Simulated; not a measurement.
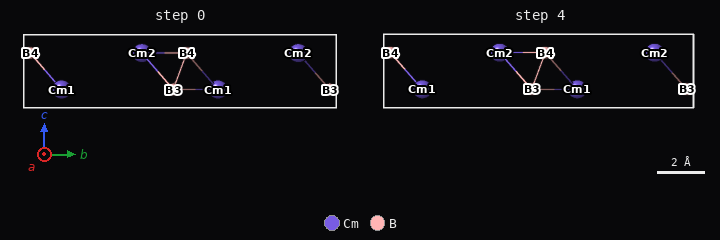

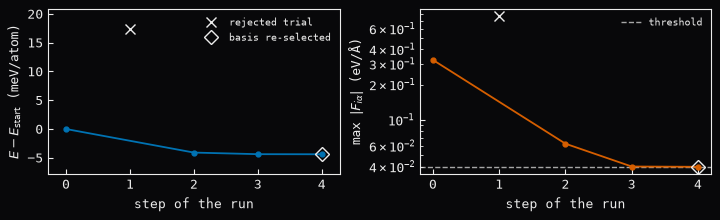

First and last geometry of a relaxation of solid CmB (built on the CrB type) (coarse preliminary run), with the history of the run. Style: ball-and-stick. Shown: the conventional cell (2 times the calculation's cell), along the a axis. Lengths and directions refer to the drawn axes.

Case: volume 18.818 Å^3/atom.

Computed with an electronic-structure code, DFT PBE, scalar-relativistic, plane waves, PAW. Settings: plane-wave cutoff 420 eV; k-point mesh 6 × 6 × 6; occupations gaussian; smearing width 0.05 eV; collinear spin; cell relaxed at fixed volume; force threshold 0.04 eV/Å; at most 40 steps.

What do the curves and the structures tell?

Answer. It converged. The energy falls by 4.4 meV per atom in 2 accepted moves (4 points after the start). The largest force component goes from 0.32 to 0.04 eV/Å. The pressure goes from 1.77 to −0.04 GPa. The line search rejected the trial step at point 1 of the run. The SCF was repeated once at an unchanged geometry on a basis and grid sized afresh for the cell, which shifted the energy by less than 0.05 meV per atom at most. The largest moves relative to the cell, 0.047 Å, are those of Cm1 and Cm2. Cm1 goes along +b. Largest moves by element: Cm 0.047 Å, B 0.007 Å. The drawn cell changes at constant volume: a 3.538 → 3.545 Å (+0.2 %), b 13.525 → 13.399 Å (−0.9 %), c 3.146 → 3.169 Å (+0.7 %). Among the contacts that change: Cm1–B3 2.621 → 2.650 Å, Cm1–Cm1 3.146 → 3.169 Å, Cm1–B4 2.727 → 2.750 Å, B3–B4 1.677 → 1.691 Å. The space group stays Cmcm (No. 63). The run may lie on a higher electronic state than the lowest, so the end point isn't shown to be the ground-state structure.

The PBE fixed-volume relaxation behind this (4 atoms in its input) took 57 s on 2 threads (processor not recorded). The program was a development build.
